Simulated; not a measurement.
# HfH5: what a guessed cell relaxes into, part 3 of 3

Where does this trial cell of HfH5 go when cell and atoms are let free?

DFT PBE, scalar-relativistic, plane waves, PAW.

## (4) Full relaxation

The end of the coarse run is made exact in the group found at a tolerance of 0.06 Å and reduced to its primitive cell, now 6 atoms.

Contents of input.yaml:

```yaml
crystal:
  lattice:
    - [2.3640182407, -2.4629840801, 0.0]
    - [2.3640182407, 2.4629840801, 0.0]
    - [0.0, 0.0, 4.1862916594]
  atoms:
    - { symbol: Hf, position: [0.0, 0.0, 0.0] }
    - { symbol: H, position: [0.0, 0.5, 0.245926864] }
    - { symbol: H, position: [0.5, 0.0, 0.754073136] }
    - { symbol: H, position: [0.0, 0.5, 0.754073136] }
    - { symbol: H, position: [0.5, 0.0, 0.245926864] }
    - { symbol: H, position: [0.0, 0.0, 0.5] }
basis:
  ecutwfc: 420
kpoints:
  mp_grid: { grid: [12, 12, 10] }
hamiltonian:
  xc: pbe
scf:
  occupations: { method: gaussian, width: 0.1 }
output:
  forces: true
  stress: true
  eigenvalues: true
relax:
  adjacent_minimum: "off"
  f_tol: 0.01
  max_steps: 80
  cell: { stress_tol: 0.05 }
```

Run with:

```console
$ dft run input.yaml --threads 1 --pin off --max-ram 2560MiB --backend cpu --events-out ev --progress --plain --runs-dir out
```

Log:

```text
Warning: RAYON_NUM_THREADS=1 ignored (pool sized by the plan → 1); use --threads N
Engine: dft, x86_64-unknown-linux-gnu
Pseudopotentials: kind: paw
Pseudopotential: Hf, paw, valence charge 26, recommended cutoff 420 eV (normal), Hf.paw
Pseudopotential: H, paw, valence charge 1, recommended cutoff 420 eV (normal), H.paw
Functional definition: PBE
  parameter kappa = 0.804
  parameter beta = 0.06672455060314922
  exchange = pbe_x(kappa = kappa, mu = beta*pi^2/3)
  correlation = pbe_c(beta = beta)
Crystal: 6 atoms, lattice volume = 48.750 Å³
Basis set: ecut = 420 eV, 947 PW (Γ), exchange–correlation on 48×48×60 points (8 copies of the dense FFT grid, shifted against one another)
Bands: 22, of which v1, the nominal top of the filled ones, is band 16 counted from 1 (15 counted from 0)
Symmetry: 8 space group operations
Space group: Cmmm (ITA 65), of the structure as read, at distance tolerance 3.7e-5 Å
k-points: 258 of 1440
Non-local potential: Hf, projectors of the file, l = 0: 3, l = 1: 2, l = 2: 2, l = 3: 3
Non-local potential: H, projectors of the file, l = 0: 2, l = 1: 1
PAW form: soft (Blöchl's): semilocal exchange-correlation on the pseudo side does not see the compensation charge
PAW one-centre angular grid: Hf, 590 points (default); XC on 64 Gauss nodes
PAW one-centre angular grid: H, 110 points (default); XC on 64 Gauss nodes
Initial density: superposition of atomic densities (neutral atoms: chi_scale 0, normalization atom), corrected by the library's trained network
Initial wavefunctions: pseudopotential atomic-orbital guess
Functional: x = pbe(κ = 0.804, μ = 0.2195149727645171), c = pbe(β = 0.06672455060314922)
SCF iter   1: F=—  HF=-15799.915220 eV  |F-HF|=—  |Δ(HF+E_count)|=         —  Δρ=3.59e-3  dr2=4.58e-3  ethr=1.77e-3  ⟨swp⟩=4.1  Hψ=21253  notcnv=0  defer=3
preconditioner: auto → Kerker (q_TF=auto, 2.530 Å⁻¹)  [metal: Δε(μ)=0.042 eV  Ē_g=13.893 eV  σ=0.100 eV  W_gap=0.23  n_scr=14 (ndim 8)  ℏωp=25.5 eV  f_vac=0.050  D(μ)=0.38/eV (n_scr^D=0)]
SCF iter   2: F=—  HF=-15799.917794 eV  |F-HF|=—  |Δ(HF+E_count)|=   2.57e-3  Δρ=2.35e-3  dr2=2.27e-3  ethr=1.48e-5  ⟨swp⟩=2.0  Hψ=8784  notcnv=0  defer=26
SCF iter   3: F=—  HF=-15799.919949 eV  |F-HF|=—  |Δ(HF+E_count)|=   2.16e-3  Δρ=5.76e-4  dr2=2.78e-4  ethr=7.32e-6  ⟨swp⟩=2.0  Hψ=8404  notcnv=0  defer=26
SCF iter   4: F=—  HF=-15799.919842 eV  |F-HF|=—  |Δ(HF+E_count)|=   1.07e-4  Δρ=3.68e-4  dr2=1.21e-4  ethr=8.96e-7  ⟨swp⟩=2.0  Hψ=9145  notcnv=0  defer=26
SCF iter   5: F=—  HF=-15799.919860 eV  |F-HF|=—  |Δ(HF+E_count)|=   1.74e-5  Δρ=1.40e-4  dr2=1.83e-5  ethr=3.90e-7  ⟨swp⟩=2.0  Hψ=6364  notcnv=0  defer=26
SCF iter   6: F=—  HF=-15799.919910 eV  |F-HF|=—  |Δ(HF+E_count)|=   5.00e-5  Δρ=3.25e-5  dr2=5.65e-7  ethr=5.92e-8  ⟨swp⟩=2.1  Hψ=6869  notcnv=0  defer=26
SCF iter   7: F=-15799.919910 eV  HF=-15799.919910 eV  |F-HF|=6.25e-9  |Δ(HF+E_count)|=   4.34e-7  Δρ=6.20e-6  dr2=2.18e-8  ethr=3.23e-10  ⟨swp⟩=8.7  Hψ=25601  notcnv=0
SCF 1 converged in 7 iterations: F = -15799.919910 eV  dr2 = 2.18e-8
relax step   1: F+E_penalty+E_count = -15799.91991027 eV  Δ(F+E_penalty+E_count) = +0.000e0 eV  max|allowed force component| = 1.169e-2 eV/Å  Δτ_max = 0.0000 Å  P = -0.340 GPa  Ω = 48.750 Å³  (7 SCF iters, dr2 threshold 1.00e-7 eV, accepted)
Crystal: 6 atoms, lattice volume = 48.370 Å³
Initial density: handed on by an earlier stage of this run
Initial wavefunctions: those handed on with the density
iter 1 solved again at ethr=1.77e-6 eV; its pass at ethr=3.10e-3 eV (dr2=5.50e-4 eV) is discarded
SCF iter   1: F=—  HF=-15799.922641 eV  |F-HF|=—  |Δ(HF+E_count)|=         —  Δρ=1.15e-3  dr2=5.61e-4  ethr=1.77e-6  ⟨swp⟩=2.1  Hψ=30594  notcnv=0
preconditioner: auto → Kerker (q_TF=auto, 2.533 Å⁻¹)  [metal: Δε(μ)=0.017 eV  Ē_g=13.925 eV  σ=0.100 eV  W_gap=0.10  n_scr=14 (ndim 8)  ℏωp=25.6 eV  f_vac=0.051  D(μ)=0.34/eV (n_scr^D=0)]
SCF iter   2: F=—  HF=-15799.922710 eV  |F-HF|=—  |Δ(HF+E_count)|=   6.92e-5  Δρ=7.34e-4  dr2=2.67e-4  ethr=1.77e-6  ⟨swp⟩=1.0  Hψ=5676  notcnv=0
SCF iter   3: F=—  HF=-15799.922779 eV  |F-HF|=—  |Δ(HF+E_count)|=   6.96e-5  Δρ=1.93e-4  dr2=2.04e-5  ethr=8.61e-7  ⟨swp⟩=2.0  Hψ=8542  notcnv=0
SCF iter   4: F=—  HF=-15799.922758 eV  |F-HF|=—  |Δ(HF+E_count)|=   2.11e-5  Δρ=1.19e-4  dr2=8.07e-6  ethr=6.57e-8  ⟨swp⟩=2.0  Hψ=9667  notcnv=0
SCF iter   5: F=—  HF=-15799.922762 eV  |F-HF|=—  |Δ(HF+E_count)|=   4.11e-6  Δρ=2.88e-5  dr2=7.48e-7  ethr=2.60e-8  ⟨swp⟩=2.6  Hψ=9289  notcnv=0
SCF iter   6: F=-15799.922763 eV  HF=-15799.922763 eV  |F-HF|=2.78e-7  |Δ(HF+E_count)|=   8.15e-7  Δρ=1.42e-5  dr2=1.71e-7  ethr=1.94e-9  ⟨swp⟩=5.4  Hψ=24551  notcnv=0
SCF 2 converged in 6 iterations: F = -15799.922763 eV  dr2 = 1.71e-7
relax step   2: F+E_penalty+E_count = -15799.92276341 eV  Δ(F+E_penalty+E_count) = -2.853e-3 eV  max|allowed force component| = 1.624e-2 eV/Å  Δτ_max = 0.0001 Å  P = +0.456 GPa  Ω = 48.370 Å³  energy of the carried Pulay correction = +5.831e-4 eV  (6 SCF iters, dr2 threshold 6.00e-7 eV, accepted)
Crystal: 6 atoms, lattice volume = 48.707 Å³
Basis set: ecut = 420 eV, 945 PW (Γ), exchange–correlation on 48×48×60 points (8 copies of the dense FFT grid, shifted against one another)
iter 1 solved again at ethr=1.38e-6 eV; its pass at ethr=3.10e-3 eV (dr2=4.27e-4 eV) is discarded
SCF iter   1: F=—  HF=-15799.922916 eV  |F-HF|=—  |Δ(HF+E_count)|=         —  Δρ=1.02e-3  dr2=3.74e-4  ethr=1.38e-6  ⟨swp⟩=3.4  Hψ=32852  notcnv=0
preconditioner: auto → Kerker (q_TF=auto, 2.530 Å⁻¹)  [metal: Δε(μ)=0.005 eV  Ē_g=13.921 eV  σ=0.100 eV  W_gap=0.03  n_scr=14 (ndim 8)  ℏωp=25.5 eV  f_vac=0.054  D(μ)=0.36/eV (n_scr^D=0)]
SCF iter   2: F=—  HF=-15799.922993 eV  |F-HF|=—  |Δ(HF+E_count)|=   7.66e-5  Δρ=6.27e-4  dr2=1.61e-4  ethr=1.21e-6  ⟨swp⟩=1.0  Hψ=5676  notcnv=0
SCF iter   3: F=—  HF=-15799.923054 eV  |F-HF|=—  |Δ(HF+E_count)|=   6.13e-5  Δρ=1.35e-4  dr2=9.54e-6  ethr=5.20e-7  ⟨swp⟩=2.0  Hψ=8515  notcnv=0
SCF iter   4: F=—  HF=-15799.923051 eV  |F-HF|=—  |Δ(HF+E_count)|=   3.23e-6  Δρ=9.71e-5  dr2=5.23e-6  ethr=3.08e-8  ⟨swp⟩=2.0  Hψ=9725  notcnv=0
SCF iter   5: F=-15799.923053 eV  HF=-15799.923053 eV  |F-HF|=3.91e-7  |Δ(HF+E_count)|=   2.17e-6  Δρ=2.03e-5  dr2=4.24e-7  ethr=1.94e-9  ⟨swp⟩=5.0  Hψ=27401  notcnv=0
SCF 3 converged in 5 iterations: F = -15799.923053 eV  dr2 = 4.24e-7
relax step   3: F+E_penalty+E_count = -15799.92305339 eV  Δ(F+E_penalty+E_count) = -2.900e-4 eV  max|allowed force component| = 2.111e-2 eV/Å  Δτ_max = 0.0052 Å  P = +0.031 GPa  Ω = 48.707 Å³  energy of the carried Pulay correction = +6.491e-5 eV  (5 SCF iters, dr2 threshold 6.00e-7 eV, accepted)
Crystal: 6 atoms, lattice volume = 48.614 Å³
iter 1 solved again at ethr=2.50e-7 eV; its pass at ethr=3.10e-3 eV (dr2=7.74e-5 eV) is discarded
SCF iter   1: F=—  HF=-15799.923399 eV  |F-HF|=—  |Δ(HF+E_count)|=         —  Δρ=5.04e-4  dr2=8.05e-5  ethr=2.50e-7  ⟨swp⟩=2.0  Hψ=28139  notcnv=0
preconditioner: auto → Kerker (q_TF=auto, 2.531 Å⁻¹)  [metal: Δε(μ)=0.027 eV  Ē_g=13.914 eV  σ=0.100 eV  W_gap=0.15  n_scr=14 (ndim 8)  ℏωp=25.5 eV  f_vac=0.052  D(μ)=0.36/eV (n_scr^D=0)]
SCF iter   2: F=—  HF=-15799.923436 eV  |F-HF|=—  |Δ(HF+E_count)|=   3.72e-5  Δρ=2.86e-4  dr2=2.72e-5  ethr=2.50e-7  ⟨swp⟩=1.0  Hψ=5677  notcnv=0
SCF iter   3: F=—  HF=-15799.923433 eV  |F-HF|=—  |Δ(HF+E_count)|=   3.26e-6  Δρ=4.64e-5  dr2=1.10e-6  ethr=8.77e-8  ⟨swp⟩=2.0  Hψ=8512  notcnv=0
SCF iter   4: F=—  HF=-15799.923431 eV  |F-HF|=—  |Δ(HF+E_count)|=   1.79e-6  Δρ=3.25e-5  dr2=3.86e-7  ethr=3.55e-9  ⟨swp⟩=2.0  Hψ=9726  notcnv=0
SCF iter   5: F=—  HF=-15799.923431 eV  |F-HF|=—  |Δ(HF+E_count)|=   1.06e-7  Δρ=5.99e-6  dr2=1.95e-8  ethr=1.06e-10  ⟨swp⟩=3.3  Hψ=24639  notcnv=0
SCF iter   6: F=-15799.923431 eV  HF=-15799.923431 eV  |F-HF|=2.83e-9  |Δ(HF+E_count)|=   4.34e-9  Δρ=2.87e-6  dr2=6.82e-9  ethr=6.27e-11  ⟨swp⟩=4.0  Hψ=18659  notcnv=0
the search or the solves at the SCF's close seem to have found levels that the self-consistency loop had missed (the run counts 1). By its estimate they hold under 1e-12 electrons; where the run keeps them, the occupations were computed again with them
SCF 4 converged in 6 iterations: F = -15799.923431 eV  dr2 = 6.82e-9
relax step   4: F+E_penalty+E_count = -15799.92343091 eV  Δ(F+E_penalty+E_count) = -3.775e-4 eV  max|allowed force component| = 1.759e-4 eV/Å  Δτ_max = 0.0053 Å  P = -0.004 GPa  Ω = 48.614 Å³  energy of the carried Pulay correction = +2.082e-4 eV  (6 SCF iters, dr2 threshold 3.28e-8 eV, accepted)
Initial wavefunctions: pseudopotential atomic-orbital guess (no wavefunctions were taken with the density)
iter 1 solved again at ethr=2.20e-8 eV; its pass at ethr=3.10e-3 eV (dr2=6.83e-6 eV) is discarded
SCF iter   1: F=—  HF=-15799.923274 eV  |F-HF|=—  |Δ(HF+E_count)|=         —  Δρ=1.08e-4  dr2=3.05e-7  ethr=2.20e-8  ⟨swp⟩=3.6  Hψ=38090  notcnv=0
preconditioner: auto → Kerker (q_TF=auto, 2.531 Å⁻¹)  [metal: Δε(μ)=0.024 eV  Ē_g=13.917 eV  σ=0.100 eV  W_gap=0.13  n_scr=14 (ndim 8)  ℏωp=25.5 eV  f_vac=0.052  D(μ)=0.36/eV (n_scr^D=0)]
SCF iter   2: F=—  HF=-15799.923368 eV  |F-HF|=—  |Δ(HF+E_count)|=   9.37e-5  Δρ=5.67e-5  dr2=9.41e-8  ethr=9.82e-10  ⟨swp⟩=2.9  Hψ=9445  notcnv=0
SCF iter   3: F=—  HF=-15799.923385 eV  |F-HF|=—  |Δ(HF+E_count)|=   1.74e-5  Δρ=6.44e-6  dr2=4.55e-9  ethr=3.04e-10  ⟨swp⟩=2.0  Hψ=8661  notcnv=0
SCF iter   4: F=—  HF=-15799.923385 eV  |F-HF|=—  |Δ(HF+E_count)|=   8.99e-8  Δρ=1.68e-6  dr2=1.15e-9  ethr=1.47e-11  ⟨swp⟩=2.0  Hψ=9686  notcnv=0
SCF iter   5: F=—  HF=-15799.923385 eV  |F-HF|=—  |Δ(HF+E_count)|=   1.63e-8  Δρ=5.34e-7  dr2=2.37e-10  ethr=3.71e-12  ⟨swp⟩=2.0  Hψ=9424  notcnv=0
SCF iter   6: F=-15799.923385 eV  HF=-15799.923385 eV  |F-HF|=7.64e-11  |Δ(HF+E_count)|=  1.82e-10  Δρ=1.86e-7  dr2=1.56e-11  ethr=1.00e-12  ⟨swp⟩=4.1  Hψ=18202  notcnv=0
SCF 5 converged in 6 iterations: F = -15799.923385 eV  dr2 = 1.56e-11
relax step   5: F+E_penalty+E_count = -15799.92338515 eV  Δ(F+E_penalty+E_count) = +4.575e-5 eV  max|allowed force component| = 1.861e-4 eV/Å  Δτ_max = 0.0000 Å  P = -0.005 GPa  Ω = 48.614 Å³  stress off target by 4.12e-2 GPa  SCF on the basis re-selected at this cell (its energy is not comparable with the rows above)  (6 SCF iters)
basis re-selected at this cell: Δ(F+E_penalty+E_count) = +4.575e-5 eV, ΔP = -0.001 GPa vs the last step (what re-selecting the basis moved, of the pressure what is left beyond the Pulay correction that the steps carried, after the strain that the cell walked since its last selection, with what the two solves' SCF thresholds leave and, on support functions, any second-order correction that the steps lacked; it is no measure of the basis error at this ecutwfc). This SCF's stress stands 4.12e-2 GPa from its target on what of the cell is left free (relax.cell.stress_tol is 5.00e-2 GPa) and its largest allowed force component is 1.86e-4 eV/Å (relax.f_tol is 1.00e-2 eV/Å): within both
SCF converged after 6 iterations
Free energy (F): -15799.923385 eV
Harris-Foulkes:  -15799.923385 eV  (|F-HF|=7.64e-11)
Internal energy: -15799.921604 eV  (E = F + TS)
E sigma→0 (E₀):  -15799.922494 eV
Entropy (-TS):   -0.001781 eV (-0.297 meV/atom)
Fermi energy:    7.809382 eV
--- Per-component energies (eV) ---
  E_band       = -247.059853
  E_kinetic    = 487.651003
  E_local      = -7054.303456  (includes V_loc(G=0)·N_el)
  E_nonlocal   = -1237.036690
  E_hartree    = 3229.433032
  E_xc         = -343.513490
  E_vxc        = -322.447699  (∫ρ·V_xc dr)
  E_paw        = -6929.883052  (= ΣΔE_a)
  E_vpaw       = 1420.216610  (= ΣTr[D̂ρ^β])
  E_aug_tail   = -0.005823  (compensation charges beyond the density's cutoff)
  E_ewald      = -3952.263127
  E_smearing   = -0.001781  (= −TS)
  E_closure    = -0.000000  (closes the sum)
  Σ components = -15799.923385   (vs F -15799.923385, Δ=0.00e0)
--- Forces (eV/Å), atoms counted from 1 ---
  atom   1  Hf     0.00000000     0.00000000     0.00000000
  atom   2  H      0.00000000     0.00000000     0.00018613
  atom   3  H      0.00000000     0.00000000    -0.00018613
  atom   4  H     -0.00000000    -0.00000000    -0.00018613
  atom   5  H     -0.00000000    -0.00000000     0.00018613
  atom   6  H     -0.00000000     0.00000000     0.00000000
  max |Σ_I F_I| component: 1.08e-19 eV/Å
--- Stress (GPa, compression-positive) ---
        0.018714      -0.000000      -0.000000
       -0.000000      -0.041195       0.000000
       -0.000000       0.000000       0.006528
  P = ⅓ Tr σ = -0.0053 GPa (-0.053 kbar)
--- Band table (eV; the first three rows and the last of 258) ---
  k-point 0: bands = ["-53.4084", "-22.0286", "-22.0237", "-22.0217", "-3.4170", "-3.4169", "-3.3969", "-3.3663", "-3.3555", "-3.3305", "-3.3303", "-0.7641", "3.5378", "5.2167", "6.5921", "10.5218", "11.3627", "11.3641", "12.7474", "16.3653", "16.3875", "16.4509"]
  k-point 1: bands = ["-53.4083", "-22.0325", "-22.0236", "-22.0215", "-3.4170", "-3.4169", "-3.3973", "-3.3664", "-3.3565", "-3.3303", "-3.3301", "-0.6615", "3.5749", "4.8949", "6.8669", "10.3117", "11.2768", "11.2782", "12.7509", "16.2567", "16.6484", "16.6602"]
  k-point 2: bands = ["-53.4082", "-22.0425", "-22.0232", "-22.0212", "-3.4170", "-3.4169", "-3.3982", "-3.3664", "-3.3591", "-3.3298", "-3.3295", "-0.3618", "3.6769", "4.2080", "7.4670", "9.8172", "11.0719", "11.0734", "12.7599", "15.2343", "17.1720", "17.1861"]
  k-point 257: bands = ["-53.3907", "-22.2610", "-22.2603", "-21.9934", "-3.4278", "-3.4273", "-3.3765", "-3.3477", "-3.3442", "-3.3418", "-3.3416", "3.9935", "4.0150", "6.2158", "6.2395", "6.2979", "7.6360", "11.1734", "13.4276", "14.0769", "14.9885", "17.0696"]
--- Relaxed structure (4 steps of the walk, 4 accepted, 1 SCFs on fresh bases) ---
  F+E_penalty+E_count = -15799.92338515 eV   max|allowed force component| = 1.861e-4 eV/Å   (the final SCF, on the basis selected at the relaxed cell)
  cell:  # Å, volume = 48.6139 Å³
    - [2.40733272239515, -2.413037011087132, 2.8352975099857186e-18]
    - [2.40733272239515, 2.413037011087132, -2.8352975099857264e-18]
    - [-7.062568032848446e-33, -4.8191063896316e-18, 4.184372530179689]
  atoms:
    - { symbol: Hf, position: [8.633644613557643e-35, -1.2707069072027466e-34, 1.0791195214215929e-21] }
    - { symbol: H, position: [-5.575673299861126e-17, 0.5, 0.24593683806068087] }
    - { symbol: H, position: [0.5, -5.475817674616064e-17, 0.7540631619393191] }
    - { symbol: H, position: [-5.626412571635501e-17, 0.5, 0.7540631619393191] }
    - { symbol: H, position: [0.5, -5.52655694639044e-17, 0.24593683806068087] }
    - { symbol: H, position: [1.925929944387236e-34, -9.62964972193618e-35, 0.5] }
```

Wall time 2.3 min (1 thread of Intel Xeon at 2.50GHz (Skylake/Cascade Lake), shared host); peak memory 0.54 GiB.

The steps of the relaxation:

| step | energy from step 1 (eV/cell) | largest force component (eV/Å) | pressure (GPa) | volume (Å³) |
| --- | --- | --- | --- | --- |
| 1 | 0.0000 | 0.0117 | -0.34 | 48.75 |
| 2 | -0.0029 | 0.0162 | 0.46 | 48.37 |
| 3 | -0.0031 | 0.0211 | 0.03 | 48.71 |
| 4 | -0.0035 | 0.0002 | 0.00 | 48.61 |
| 5 | -0.0035 | 0.0002 | -0.01 | 48.61 |

Step 1 is the start. Step 5 repeats the geometry before it on a plane-wave basis chosen anew for that cell, so its energy need not be comparable with the rows above.

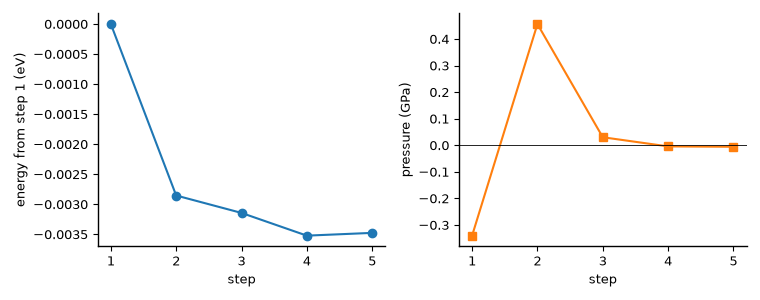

Energy and pressure along the relaxation.

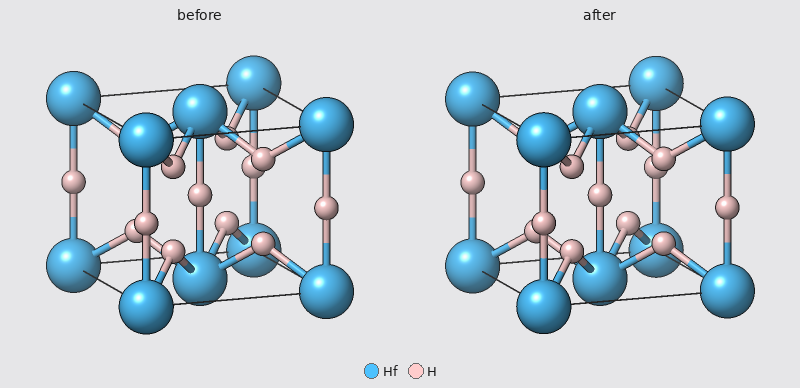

The structure before (left) and after (right) the relaxation, drawn at the same scale. The change is too small to see at this scale.

Lengths and angles in the start's conventional setting:

|  | before | after | change |
| --- | --- | --- | --- |
| a (Å) | 4.728 | 4.815 | +1.8 % |
| b (Å) | 4.926 | 4.826 | -2.0 % |
| c (Å) | 4.186 | 4.184 | 0.0 % |
| volume (Å³/atom) | 8.12 | 8.10 | -0.3 % |
| shortest distance (Å) | 1.993 | 1.991 | -0.1 % |
| space group (0.01 Å) | Cmmm | Cmmm | same |

The run keeps the 8 symmetry operations of the start, so it could not have lowered the symmetry.

## (5) A run with other settings

Contents of input.yaml:

```yaml
crystal:
  lattice:
    - [2.4073327224, -2.4130370111, 0.0]
    - [2.4073327224, 2.4130370111, 0.0]
    - [0.0, 0.0, 4.1843725302]
  atoms:
    - { symbol: Hf, position: [0.0, 0.0, 0.0] }
    - { symbol: H, position: [0.0, 0.5, 0.2459368381] }
    - { symbol: H, position: [0.5, 0.0, 0.7540631619] }
    - { symbol: H, position: [0.0, 0.5, 0.7540631619] }
    - { symbol: H, position: [0.5, 0.0, 0.2459368381] }
    - { symbol: H, position: [0.0, 0.0, 0.5] }
basis:
  ecutwfc: 420
kpoints:
  mp_grid: { grid: [12, 12, 10] }
hamiltonian:
  xc: pbe
scf:
  occupations: { method: gaussian, width: 0.1 }
  mixing: { algorithm: broyden, beta: 0.95, ndim: 1, preconditioner: none }
  max_iter: 100
output:
  forces: true
  eigenvalues: true
  stress: true
```

Run with:

```console
$ dft run input.yaml --threads 1 --pin off --max-ram 2560MiB --backend cpu --events-out ev --progress --plain --runs-dir out
```

Log, shortened:

```text
Warning: RAYON_NUM_THREADS=1 ignored (pool sized by the plan → 1); use --threads N
[...]
Pseudopotentials: kind: paw
Pseudopotential: Hf, paw, valence charge 26, recommended cutoff 420 eV (normal), Hf.paw
Pseudopotential: H, paw, valence charge 1, recommended cutoff 420 eV (normal), H.paw
Functional definition: PBE
[...]
Crystal: 6 atoms, lattice volume = 48.614 Å³
[...]
  atom   3  H      0.00000000     0.00000000    -0.00016609
  atom   4  H     -0.00000000    -0.00000000    -0.00016609
  atom   5  H      0.00000000     0.00000000     0.00016609
  atom   6  H      0.00000000     0.00000000     0.00000000
[...]
--- Stress (GPa, compression-positive) ---
        0.018063       0.000000       0.000000
        0.000000      -0.041844       0.000000
        0.000000       0.000000       0.007121
  P = ⅓ Tr σ = -0.0056 GPa (-0.056 kbar)
--- Band table (eV; the first three rows and the last of 258) ---
[... band rows left out ...]
[...]
```

Run time: 35 s. Hardware: 1 thread of Intel Xeon at 2.50GHz (Skylake/Cascade Lake), shared host; peak memory 0.49 GiB.

## (6) Can this result be trusted?

The run converged and reported no error. Convergence says nothing about whether the input makes sense.

In the input, scf.mixing.algorithm is broyden; scf.mixing.beta is 0.95; scf.mixing.ndim is 1; scf.mixing.preconditioner is none. The risk: mixing too aggressive. Here it did no harm, as the sound run's energy shows (within 1 meV an atom). Several mixing settings were changed at once, so this run can't tell how much each is to blame.

To undo it: delete scf.mixing.algorithm, scf.mixing.beta, scf.mixing.ndim and scf.mixing.preconditioner (the default then holds).

| run | ending | energy change | pressure (GPa) | gap (eV) | force (eV/Å) | cycles | time |
| --- | --- | --- | --- | --- | --- | --- | --- |
| step 4 | converged | 0 | 0.0 | 0.00 | 0.00 | - | 2.3 min |
| altered | converged | 0.0 meV/atom | 0.0 | 0.00 | 0.00 | 10 | 35 s |

Same state: the changed mixing leaves the energy within 0.5 meV/atom.

## (7) Outcome

This closing draws on all 3 parts. Changes of volume or cell count from the first structure of part 1.

| quantity | value |
| --- | --- |
| symmetry at the end (tolerance 0.05 Å) | space group P4/mmm (No. 123) |
| conventional cell | a = 3.409 Å, b = 3.409 Å, c = 4.184 Å, α = 90.00°, β = 90.00°, γ = 90.00° |
| volume | 8.10 Å³/atom |
| energy over the elements (uncorrected; H, N, O, F and Cl as molecules) | +0.13 eV/atom |
| gap on the mesh | none (metal) |

What this shows: The symmetry goes from space group Pbam (No. 55) to space group P4/mmm (No. 123) (read at 0.05 Å; 0.001 Å gives Cmmm (No. 65)), and the volume per atom shrinks by 29.1 % from the first guess. With a positive formation energy it can't be a ground state. No finished test with a distortion of lower symmetry is shown, so the end may be a saddle point. Spin-orbit coupling is left out for Hf.
